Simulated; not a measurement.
# Counting the atoms in a cell of PtC

PtC in the orthorhombic space group Pmc2₁, a = 2.999 Å, b = 5.679 Å and c = 5.570 Å. This is the relaxed structure, by LDA.

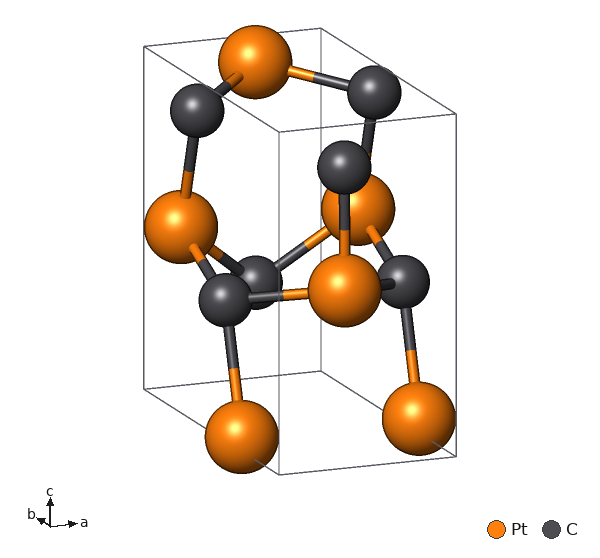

The picture shows more atoms than one cell owns: a corner is shared by eight cells, an edge by four and a face by two. That gives:

| element | place | drawn | share of each | atoms |
| --- | --- | --- | --- | --- |
| Pt | on a face | 4 | 1/2 | 2 |
| Pt | inside | 2 | 1 | 2 |
| C | on a face | 4 | 1/2 | 2 |
| C | inside | 2 | 1 | 2 |

So the cell holds 4 Pt and 4 C, which is four formula units of PtC.

Its volume is 94.86 Å³ and the atoms in it weigh 828.38 u, so the density is 828.38 × 1.6605 / 94.86 = 14.50 g/cm³.

This arrangement was built for the calculation; it isn't taken from a measured crystal.

Cost of the run (cell relaxation, LDA, PtC, 8 atoms, k-mesh 10×6×6, cutoff 420 eV): 4.4 min of wall time on 4 threads of Arm Neoverse N1, shared host.
